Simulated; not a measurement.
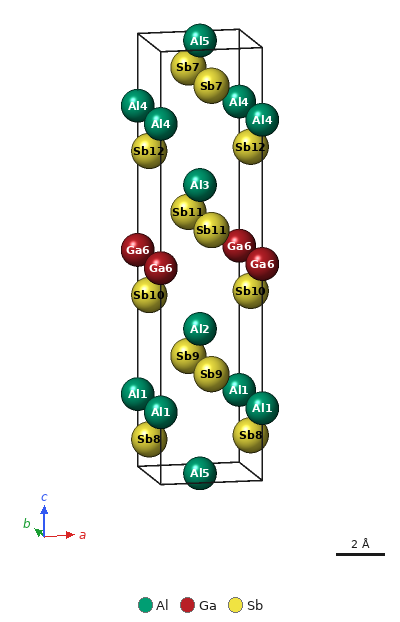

Figure 1. The starting structure (spheres-only view of the cell of the calculation, seen slightly off an axis; atoms are numbered from 1 in the order of the input). An atom can appear more than once, as a periodic image.

## Al₅GaSb₆: geometry relaxation (part 1 of 2)

The run: geometry relaxation of Al₅GaSb₆ (12 atoms in the cell). Method and program: DFT PBE, scalar-relativistic, plane waves, PAW, no spin polarisation.

The structure was made by a generator, so it may or may not be a known phase. Figures and captions count atoms from 1; the log counts them from 0 in places.

## The program's output
```
Engine: dft, x86_64-unknown-linux-gnu
Pseudopotentials: kind: paw
Pseudopotential: Al, paw, valence charge 3, recommended cutoff 420 eV (normal), Al.paw
Pseudopotential: Ga, paw, valence charge 13, recommended cutoff 420 eV (normal), Ga.paw
Pseudopotential: Sb, paw, valence charge 15, recommended cutoff 420 eV (normal), Sb.paw
Functional definition: PBE
  parameter kappa = 0.804
  parameter beta = 0.06672455060314922
  exchange = pbe_x(kappa = kappa, mu = beta*pi^2/3)
  correlation = pbe_c(beta = beta)
Crystal: 12 atoms, lattice volume = 361.504 Å³
Basis set: ecut = 420 eV, 7103 PW (Γ), exchange–correlation on 60×60×250 points (8 copies of the dense FFT grid, shifted against one another)
Bands: 71, of which v1, the nominal top of the filled ones, is band 59 counted from 1 (58 counted from 0)
Symmetry: 8 space group operations
Space group: P-4m2 (ITA 115), of the structure as read, at distance tolerance 7.1e-5 Å
k-points: 20 of 72
Non-local potential: Al, projectors of the file, l = 0: 2, l = 1: 2, l = 2: 1
Non-local potential: Ga, projectors of the file, l = 0: 2, l = 1: 2, l = 2: 3, l = 3: 1
Non-local potential: Sb, projectors of the file, l = 0: 2, l = 1: 2, l = 2: 2, l = 3: 2
PAW form: soft (Blöchl's): semilocal exchange-correlation on the pseudo side does not see the compensation charge
PAW one-centre angular grid: Al, 110 points (default); XC on 64 Gauss nodes
PAW one-centre angular grid: Ga, 590 points (default); XC on 64 Gauss nodes
PAW one-centre angular grid: Sb, 590 points (default); XC on 64 Gauss nodes
Initial density: superposition of atomic densities (neutral atoms: chi_scale 0, normalization atom), corrected by the library's trained network
Initial wavefunctions: pseudopotential atomic-orbital guess
Functional: x = pbe(κ = 0.804, μ = 0.2195149727645171), c = pbe(β = 0.06672455060314922)
SCF iter   1: F=—  HF=-45379.490587 eV  |F-HF|=—  |Δ(HF+E_count)|=         —  Δρ=1.71e-3  dr2=2.60e-2  ethr=1.77e-3  ⟨swp⟩=5.0  Hψ=4706  notcnv=0  defer=152
preconditioner: auto → Resta (q_TF=auto, 2.264 Å⁻¹)  ε∞=3.7  [insulator: Δε(μ)=0.865 eV  Ē_g=8.976 eV  n_scr=84 (ndim 8)  ℏωp=14.9 eV  f_vac=0.029  ε∞_Penn≈3.7]
SCF iter   2: F=—  HF=-45379.483152 eV  |F-HF|=—  |Δ(HF+E_count)|=   7.44e-3  Δρ=1.06e-3  dr2=8.65e-3  ethr=2.21e-5  ⟨swp⟩=2.4  Hψ=2868  notcnv=0  defer=198
SCF iter   3: F=—  HF=-45379.482524 eV  |F-HF|=—  |Δ(HF+E_count)|=   6.28e-4  Δρ=4.20e-4  dr2=2.13e-3  ethr=7.33e-6  ⟨swp⟩=3.8  Hψ=2550  notcnv=0  defer=198
SCF iter   4: F=—  HF=-45379.482638 eV  |F-HF|=—  |Δ(HF+E_count)|=   1.14e-4  Δρ=2.08e-4  dr2=2.16e-4  ethr=1.81e-6  ⟨swp⟩=2.1  Hψ=1929  notcnv=0  defer=198
SCF iter   5: F=—  HF=-45379.482730 eV  |F-HF|=—  |Δ(HF+E_count)|=   9.20e-5  Δρ=8.07e-5  dr2=8.29e-5  ethr=1.83e-7  ⟨swp⟩=2.0  Hψ=2487  notcnv=0  defer=175
SCF iter   6: F=—  HF=-45379.482788 eV  |F-HF|=—  |Δ(HF+E_count)|=   5.72e-5  Δρ=2.38e-5  dr2=2.58e-6  ethr=7.03e-8  ⟨swp⟩=2.0  Hψ=1948  notcnv=0  defer=120
SCF iter   7: F=—  HF=-45379.482795 eV  |F-HF|=—  |Δ(HF+E_count)|=   7.14e-6  Δρ=1.14e-5  dr2=6.51e-7  ethr=2.19e-9  ⟨swp⟩=2.0  Hψ=1884  notcnv=0  defer=125
SCF iter   8: F=—  HF=-45379.482795 eV  |F-HF|=—  |Δ(HF+E_count)|=   1.77e-7  Δρ=5.43e-6  dr2=1.01e-7  ethr=5.52e-10  ⟨swp⟩=2.0  Hψ=1884  notcnv=0  defer=125
SCF iter   9: F=-45379.482795 eV  HF=-45379.482795 eV  |F-HF|=2.68e-9  |Δ(HF+E_count)|=   1.14e-7  Δρ=1.33e-6  dr2=7.58e-9  ethr=8.47e-11  ⟨swp⟩=18.3  Hψ=11038  notcnv=0
SCF 1 converged in 9 iterations: F = -45379.482795 eV  dr2 = 7.58e-9
  greatest PAW one-centre occupation: 0.995 electrons in one spin orbital (limit 2), on the Sb atom at site 10 (counted from 0), in its partial waves of l = 2
relax step   1: F+E_penalty+E_count = -45379.48279465 eV  Δ(F+E_penalty+E_count) = +0.000e0 eV  max|allowed force component| = 7.163e-3 eV/Å  Δτ_max = 0.0000 Å  P = +0.001 GPa  Ω = 361.504 Å³  (9 SCF iters, dr2 threshold 1.00e-7 eV, accepted)
Crystal: 12 atoms, lattice volume = 361.518 Å³
Basis set: ecut = 420 eV, 7119 PW (Γ), exchange–correlation on 60×60×250 points (8 copies of the dense FFT grid, shifted against one another)
Initial density: handed on by an earlier stage of this run
Initial wavefunctions: those handed on with the density
iter 1 solved again at ethr=8.78e-8 eV; its pass at ethr=3.10e-3 eV (dr2=1.04e-4 eV) is discarded
SCF iter   1: F=—  HF=-45379.482730 eV  |F-HF|=—  |Δ(HF+E_count)|=         —  Δρ=2.29e-4  dr2=1.18e-4  ethr=8.78e-8  ⟨swp⟩=3.5  Hψ=5698  notcnv=0  defer=197
preconditioner: auto → Resta (q_TF=auto, 2.264 Å⁻¹)  ε∞=3.7  [insulator: Δε(μ)=0.864 eV  Ē_g=8.970 eV  n_scr=84 (ndim 8)  ℏωp=14.9 eV  f_vac=0.022  ε∞_Penn≈3.7]
SCF iter   2: F=—  HF=-45379.482728 eV  |F-HF|=—  |Δ(HF+E_count)|=   2.07e-6  Δρ=1.29e-4  dr2=4.21e-5  ethr=8.78e-8  ⟨swp⟩=1.0  Hψ=1304  notcnv=0  defer=170
SCF iter   3: F=—  HF=-45379.482818 eV  |F-HF|=—  |Δ(HF+E_count)|=   8.96e-5  Δρ=1.65e-5  dr2=3.99e-6  ethr=3.57e-8  ⟨swp⟩=2.0  Hψ=1504  notcnv=0  defer=118
SCF iter   4: F=—  HF=-45379.482731 eV  |F-HF|=—  |Δ(HF+E_count)|=   8.69e-5  Δρ=6.48e-6  dr2=2.49e-7  ethr=3.38e-9  ⟨swp⟩=2.0  Hψ=1888  notcnv=0  defer=116
SCF iter   5: F=—  HF=-45379.482731 eV  |F-HF|=—  |Δ(HF+E_count)|=   7.73e-8  Δρ=2.47e-6  dr2=3.13e-8  ethr=2.11e-10  ⟨swp⟩=2.0  Hψ=1884  notcnv=0  defer=116
SCF iter   6: F=—  HF=-45379.482731 eV  |F-HF|=—  |Δ(HF+E_count)|=   3.55e-8  Δρ=7.84e-7  dr2=3.33e-9  ethr=2.66e-11  ⟨swp⟩=2.0  Hψ=1784  notcnv=0  defer=116
SCF iter   7: F=-45379.482731 eV  HF=-45379.482731 eV  |F-HF|=7.28e-12  |Δ(HF+E_count)|=   3.72e-9  Δρ=2.67e-7  dr2=6.38e-10  ethr=2.72e-12  ⟨swp⟩=14.8  Hψ=9914  notcnv=0
SCF 2 converged in 7 iterations: F = -45379.482731 eV  dr2 = 6.38e-10
  greatest PAW one-centre occupation: 0.995 electrons in one spin orbital (limit 2), on the Sb atom at site 9 (counted from 0), in its partial waves of l = 2
relax step   2: F+E_penalty+E_count = -45379.48273102 eV  Δ(F+E_penalty+E_count) = +6.363e-5 eV  max|allowed force component| = 1.230e-2 eV/Å  Δτ_max = 0.0065 Å  P = +0.001 GPa  Ω = 361.518 Å³  energy of the carried Pulay correction = -2.685e-6 eV  (7 SCF iters, dr2 threshold 3.21e-9 eV, rejected (line search))
Crystal: 12 atoms, lattice volume = 361.516 Å³
iter 1 solved again at ethr=3.49e-8 eV; its pass at ethr=3.10e-3 eV (dr2=4.12e-5 eV) is discarded
SCF iter   1: F=—  HF=-45379.482817 eV  |F-HF|=—  |Δ(HF+E_count)|=         —  Δρ=1.44e-4  dr2=4.66e-5  ethr=3.49e-8  ⟨swp⟩=2.2  Hψ=4519  notcnv=0  defer=192
preconditioner: auto → Resta (q_TF=auto, 2.264 Å⁻¹)  ε∞=3.7  [insulator: Δε(μ)=0.863 eV  Ē_g=8.971 eV  n_scr=84 (ndim 8)  ℏωp=14.9 eV  f_vac=0.022  ε∞_Penn≈3.7]
SCF iter   2: F=—  HF=-45379.482908 eV  |F-HF|=—  |Δ(HF+E_count)|=   9.06e-5  Δρ=8.21e-5  dr2=1.70e-5  ethr=3.49e-8  ⟨swp⟩=1.0  Hψ=1304  notcnv=0  defer=116
SCF iter   3: F=—  HF=-45379.482905 eV  |F-HF|=—  |Δ(HF+E_count)|=   2.32e-6  Δρ=6.96e-6  dr2=5.11e-7  ethr=1.44e-8  ⟨swp⟩=1.7  Hψ=1368  notcnv=0  defer=116
SCF iter   4: F=—  HF=-45379.482823 eV  |F-HF|=—  |Δ(HF+E_count)|=   8.24e-5  Δρ=3.89e-6  dr2=1.15e-7  ethr=4.33e-10  ⟨swp⟩=2.0  Hψ=1884  notcnv=0  defer=116
SCF iter   5: F=—  HF=-45379.482823 eV  |F-HF|=—  |Δ(HF+E_count)|=   1.78e-8  Δρ=1.61e-6  dr2=1.07e-8  ethr=9.71e-11  ⟨swp⟩=2.0  Hψ=1883  notcnv=0  defer=116
SCF iter   6: F=—  HF=-45379.482823 eV  |F-HF|=—  |Δ(HF+E_count)|=   1.09e-8  Δρ=4.82e-7  dr2=1.21e-9  ethr=9.08e-12  ⟨swp⟩=2.0  Hψ=1870  notcnv=0  defer=116
SCF iter   7: F=—  HF=-45379.482823 eV  |F-HF|=—  |Δ(HF+E_count)|=   1.88e-9  Δρ=2.35e-7  dr2=3.56e-10  ethr=1.03e-12  ⟨swp⟩=2.0  Hψ=1884  notcnv=0  defer=116
SCF iter   8: F=—  HF=-45379.482823 eV  |F-HF|=—  |Δ(HF+E_count)|=  2.91e-11  Δρ=7.88e-8  dr2=4.52e-11  ethr=1.00e-12  ⟨swp⟩=2.0  Hψ=1831  notcnv=0  defer=116
SCF iter   9: F=-45379.482823 eV  HF=-45379.482823 eV  |F-HF|=1.46e-11  |Δ(HF+E_count)|=  7.28e-12  Δρ=2.59e-8  dr2=4.52e-12  ethr=1.00e-12  ⟨swp⟩=11.6  Hψ=8519  notcnv=0
SCF 3 converged in 9 iterations: F = -45379.482823 eV  dr2 = 4.52e-12
relax step   3: F+E_penalty+E_count = -45379.48282282 eV  Δ(F+E_penalty+E_count) = -2.816e-5 eV  max|allowed force component| = 3.554e-5 eV/Å  Δτ_max = 0.0023 Å  P = +0.000 GPa  Ω = 361.516 Å³  energy of the carried Pulay correction = -2.280e-6 eV  (9 SCF iters, accepted)
Initial wavefunctions: pseudopotential atomic-orbital guess (no wavefunctions were taken with the density)
iter 1 solved again at ethr=5.58e-7 eV; its pass at ethr=3.10e-3 eV (dr2=6.58e-4 eV) is discarded
SCF iter   1: F=—  HF=-45379.482797 eV  |F-HF|=—  |Δ(HF+E_count)|=         —  Δρ=1.31e-5  dr2=2.74e-8  ethr=5.58e-7  ⟨swp⟩=3.0  Hψ=8089  notcnv=0  defer=195
eigensolver tolerance schedule: the retry pair's looser diagonalisation over-reported the residual by 24028.75 of it (diagonalisation noise at an unbounded share of the residual, at the tolerance the schedule requests for it); recorded, not acted on — ethr = c·dr2/N_el stays at c = 1.0e-1
preconditioner: auto → Resta (q_TF=auto, 2.264 Å⁻¹)  ε∞=3.7  [insulator: Δε(μ)=0.862 eV  Ē_g=8.989 eV  n_scr=84 (ndim 8)  ℏωp=14.9 eV  f_vac=0.022  ε∞_Penn≈3.7]
SCF iter   2: F=—  HF=-45379.482818 eV  |F-HF|=—  |Δ(HF+E_count)|=   2.15e-5  Δρ=6.62e-6  dr2=9.03e-9  ethr=2.32e-11  ⟨swp⟩=3.8  Hψ=3673  notcnv=0  defer=157
SCF iter   3: F=—  HF=-45379.482821 eV  |F-HF|=—  |Δ(HF+E_count)|=   3.35e-6  Δρ=3.85e-6  dr2=2.14e-9  ethr=7.65e-12  ⟨swp⟩=2.0  Hψ=1883  notcnv=0  defer=157
SCF iter   4: F=—  HF=-45379.482823 eV  |F-HF|=—  |Δ(HF+E_count)|=   1.71e-6  Δρ=5.44e-7  dr2=5.73e-10  ethr=1.82e-12  ⟨swp⟩=2.0  Hψ=1882  notcnv=0  defer=157
SCF iter   5: F=—  HF=-45379.482823 eV  |F-HF|=—  |Δ(HF+E_count)|=   2.90e-8  Δρ=6.68e-8  dr2=1.38e-11  ethr=1.00e-12  ⟨swp⟩=2.0  Hψ=1824  notcnv=0  defer=157
SCF iter   6: F=-45379.482823 eV  HF=-45379.482823 eV  |F-HF|=0.00e0  |Δ(HF+E_count)|=  2.47e-10  Δρ=1.79e-8  dr2=2.24e-12  ethr=1.00e-12  ⟨swp⟩=15.2  Hψ=7832  notcnv=0
SCF 4 converged in 6 iterations: F = -45379.482823 eV  dr2 = 2.24e-12
relax step   4: F+E_penalty+E_count = -45379.48282314 eV  Δ(F+E_penalty+E_count) = -3.195e-7 eV  max|allowed force component| = 3.551e-5 eV/Å  Δτ_max = 0.0000 Å  P = +0.000 GPa  Ω = 361.516 Å³  stress off target by 6.05e-4 GPa  SCF on the basis re-selected at this cell (its energy is not comparable with the rows above)  (6 SCF iters)
```

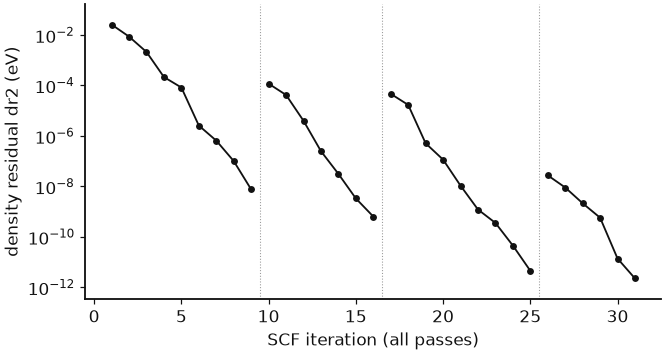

Figure 2. Convergence of the self-consistent field: density residual dr2 against the SCF iteration. The dotted lines part the SCF passes of the relaxation: geometry steps, rejected trials and re-solves on a re-selected basis. The passes take 9, 7, 9 and 6 iterations.

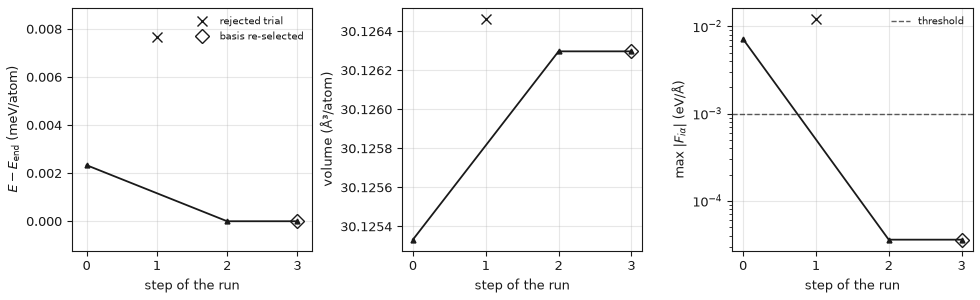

Figure 3. Progress of the relaxation, step by step (the first geometry is step 0 here and step 1 in the log). The energy falls by next to nothing (0.0 meV per atom) in 2 geometry steps. The largest force component goes from 0.0072 to under 0.0001 eV/Å. Pressure: 0.00 GPa at the start and 0.00 GPa at the end. The line search rejected the trial step at point 1 (counted from 0) and went back. The atoms keep their places (all moves are under 0.005 Å). The cell stays as it was. The space group stays P-4m2 (No. 115). A last SCF at the same geometry on a re-selected plane-wave basis shifts the energy by next to nothing (0.0 meV per atom).

```
basis re-selected at this cell: Δ(F+E_penalty+E_count) = -3.195e-7 eV, ΔP = -0.000 GPa vs the last step (what re-selecting the basis moved, of the pressure what is left beyond the Pulay correction that the steps carried, after the strain that the cell walked since its last selection, with what the two solves' SCF thresholds leave and, on support functions, any second-order correction that the steps lacked; it is no measure of the basis error at this ecutwfc). This SCF's stress stands 6.05e-4 GPa from its target on what of the cell is left free (relax.cell.stress_tol is 1.00e-2 GPa) and its largest allowed force component is 3.55e-5 eV/Å (relax.f_tol is 1.00e-3 eV/Å): within both
SCF converged after 6 iterations
Free energy (F): -45379.482823 eV
Harris-Foulkes:  -45379.482823 eV  (|F-HF|=0.00e0)
Internal energy: -45379.482823 eV  (E = F + TS)
E sigma→0 (E₀):  -45379.482823 eV
Fermi energy:    6.005785 eV
--- Per-component energies (eV) ---
  E_band       = -1342.010926
  E_kinetic    = 1466.365153
  E_local      = -15063.844964  (includes V_loc(G=0)·N_el)
  E_nonlocal   = 2657.468842
  E_hartree    = 6892.906689
  E_xc         = -1092.132681
  E_vxc        = -772.323192  (∫ρ·V_xc dr)
  E_paw        = -31788.164553  (= ΣΔE_a)
  E_vpaw       = -3415.490082  (= ΣTr[D̂ρ^β])
  E_aug_tail   = -0.000137  (compensation charges beyond the density's cutoff)
  E_ewald      = -8452.081172
  E_smearing   = -0.000000  (= −TS)
  E_closure    = 0.000000  (closes the sum)
  Σ components = -45379.482823   (vs F -45379.482823, Δ=0.00e0)
--- Forces (eV/Å), atoms counted from 1 ---
  atom   1  Al     0.00000000     0.00000000    -0.00000867
  atom   2  Al     0.00000000     0.00000000     0.00000358
  atom   3  Al     0.00000000     0.00000000    -0.00000358
  atom   4  Al     0.00000000     0.00000000     0.00000867
  atom   5  Al     0.00000000     0.00000000    -0.00000000
  atom   6  Ga     0.00000000     0.00000000    -0.00000000
  atom   7  Sb    -0.00000000    -0.00000000    -0.00003551
  atom   8  Sb    -0.00000000    -0.00000000     0.00003551
  atom   9  Sb    -0.00000000    -0.00000000    -0.00001479
  atom  10  Sb    -0.00000000    -0.00000000    -0.00000576
  atom  11  Sb    -0.00000000    -0.00000000     0.00000576
  atom  12  Sb    -0.00000000    -0.00000000     0.00001479
  max |Σ_I F_I| component: 6.71e-17 eV/Å
--- Stress (GPa, compression-positive) ---
        0.000605       0.000000      -0.000000
        0.000000       0.000605      -0.000000
       -0.000000      -0.000000      -0.000131
  P = ⅓ Tr σ = 0.0004 GPa (0.004 kbar)
--- Band table (eV; the first three rows and the last of 20) ---
```

Cost: the PBE cell relaxation behind this (12 atoms in its input) took 40 s (wall time) on 4 threads of AMD EPYC 7R43 (Zen 3), with a peak memory of 1.1 GiB. Launch command: `dft run input.yaml --threads 4 --pin off --max-ram 8192MiB --backend cpu --events-out ev --progress --plain --runs-dir out`. The host was shared, and the program was a development build.
